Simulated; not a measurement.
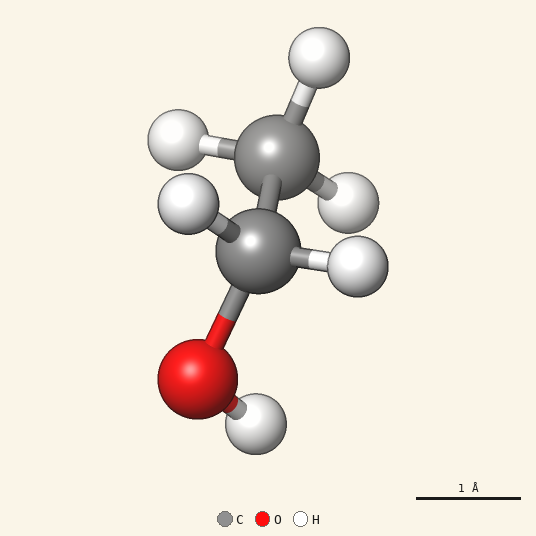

The computed structure is the end point of a PBE0-D4/def2-TZVP optimisation. No frequency run is at hand to confirm it as a minimum.

Q: Give the formula.

A: C2H6O, 9 atoms: 2 carbon, 6 hydrogen and 1 oxygen.

Q: Give the symmetry (Schoenflies symbol).

A: C1.

Run time: the PBE0-D4/def2-TZVP relaxation behind this (9 atoms in its input) took 6 s of wall time on 2 threads of AMD EPYC 7R13. The host was shared, so the time is rough. The program was a development build.
